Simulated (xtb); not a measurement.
**C2H2N− (SMILES [CH2-]C#N) at GFN2-xTB**

We compute a structure relaxation of C2H2N−. 

Program for the calculation: xtb 6.7.1.

6 further runs of the same task are left out: 6 set aside as unsound or not needed.

## (1) The molecule

The species is C2H2N− (5 atoms), meant as a singlet with charge -1. SMILES: `[CH2-]C#N`. Geometry: relaxed at GFN2-xTB. The run starts from this shape.

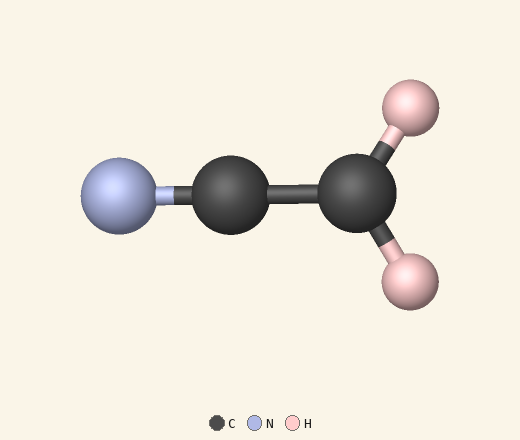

Viewed from a chosen angle; carbon dark grey, nitrogen light blue, hydrogen pink.

## (2) A geometry optimisation at GFN2-xTB

coord

```
$coord
     -0.515611773104      0.777036485185     -0.541406534705  c
      1.016426990652     -0.897298655756      0.619395531869  c
      2.529757465775     -2.247092232054      1.540807092975  n
     -1.550104545508      0.171039111540     -2.217914860690  h
     -1.480468137816      2.196296393824      0.599118770551  h
$end
```

The run is started by

```
$ xtb coord --gfn2 --chrg -1 --opt vtight > xtb.out 2> xtb.err
```

The program printed:

```text
* xtb version 6.7.1
[...]
          :  # basis functions                  14          :
[...]
          :  # electrons                        16          :
[...]
          :  Hamiltonian                  GFN2-xTB          :
[...]
          :  net charge                         -1          :
          :  unpaired electrons                  0          :
[...]
   *** convergence criteria satisfied after 11 iterations ***
[...]
   *** GEOMETRY OPTIMIZATION CONVERGED AFTER 6 ITERATIONS ***
[...]
   *** convergence criteria satisfied after 3 iterations ***
[...]
         ::                     SUMMARY                     ::
         :::::::::::::::::::::::::::::::::::::::::::::::::::::
         :: total energy              -8.322056214884 Eh    ::
         :: gradient norm              0.000054679718 Eh/a0 ::
         :: HOMO-LUMO gap              3.712036415780 eV    ::
         ::.................................................::
         :: SCC energy                -8.479986640108 Eh    ::
         :: -> isotropic ES            0.161483615920 Eh    ::
         :: -> anisotropic ES          0.013149220419 Eh    ::
         :: -> anisotropic XC          0.012555034259 Eh    ::
         :: -> dispersion             -0.002215200196 Eh    ::
         :: repulsion energy           0.157930425224 Eh    ::
         :: add. restraining           0.000000000000 Eh    ::
         :: total charge              -1.000000000000 e     ::
         :::::::::::::::::::::::::::::::::::::::::::::::::::::
[...]
         8        2.0000           -0.0598141              -1.6276 (HOMO)
         9                          0.0766007               2.0844 (LUMO)
[...]
     #   Z          covCN         q      C6AA      α(0)
     1   6 c        2.830    -0.260    35.074     9.705
     2   6 c        1.891     0.046    29.953     8.839
     3   7 n        0.911    -0.573    35.639     8.634
     4   1 h        0.925    -0.106     5.793     3.764
     5   1 h        0.925    -0.106     5.793     3.764
[...]
     #   Z sym  total        # sym  WBO       # sym  WBO       # sym  WBO
 ---------------------------------------------------------------------------
     1   6 c    3.633 --     2 c    1.458     5 h    0.950     4 h    0.950
                             3 n    0.275
     2   6 c    3.942 --     3 n    2.467     1 c    1.458
     3   7 n    2.804 --     2 c    2.467     1 c    0.275
     4   1 h    0.989 --     1 c    0.950
     5   1 h    0.989 --     1 c    0.950
 ---------------------------------------------------------------------------
[...]
molecular dipole:
                 x           y           z       tot (Debye)
 q only:       -0.947       0.792      -0.543
   full:       -1.451       1.010      -0.686       4.820
molecular quadrupole (traceless):
[...]
          | TOTAL ENERGY               -8.322056214884 Eh   |
          | GRADIENT NORM               0.000054679718 Eh/α |
          | HOMO-LUMO GAP               3.712036415780 eV   |
           -------------------------------------------------
[...]
```

Standard error:

```text
normal termination of xtb
```

It took 0.079 s on 1 thread of Intel Xeon at 2.50GHz (Skylake/Cascade Lake), shared host.

The path in brief:

```
step  energy from the first frame kept (eV)
   0                                 0.0000
   1                                 0.0002
   2                                 0.0000
   3                                 0.0000
   4                                -0.0001
   5                                -0.0001
```

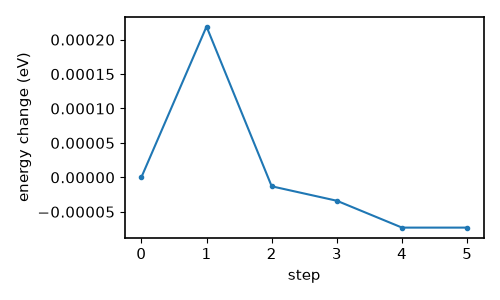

Energy along the run.

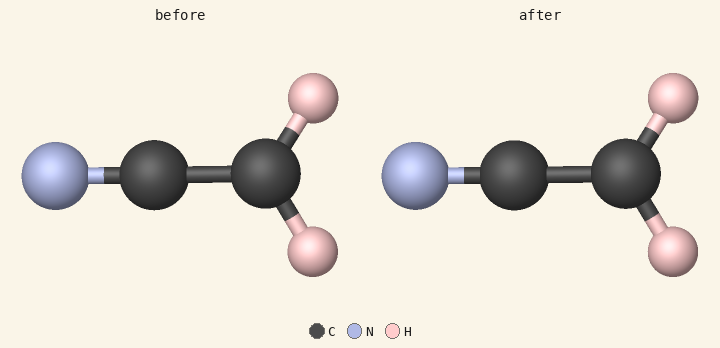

Before and after, at one scale.

After the run. Bond lengths: C1–C2 1.349 Å, C2–N3 1.179 Å, C1–H4 1.090 Å, C1–H5 1.090 Å. Angles: C1–C2–N3 174.1°, C2–C1–H4 118.9°, C2–C1–H5 118.9°, H4–C1–H5 114.9°.

## (3) Results

At GFN2-xTB:

| quantity | value |
| --- | --- |
| total energy at the end | -8.32206 Eh |
| HOMO energy | -1.63 eV |
| LUMO energy | 2.08 eV |
| HOMO–LUMO gap | 3.71 eV |
| dispersion energy | -5.82 kJ/mol |
| mean polarisability (D4 model) | 34.7 bohr³ |

At the final geometry: Bond lengths: C1–C2 1.349 Å, C2–N3 1.179 Å, C1–H4 1.090 Å, C1–H5 1.090 Å. Angles: C1–C2–N3 174.1°, C2–C1–H4 118.9°, C2–C1–H5 118.9°, H4–C1–H5 114.9°. The optimisation took 6 steps and changed the energy by -0.000 eV.
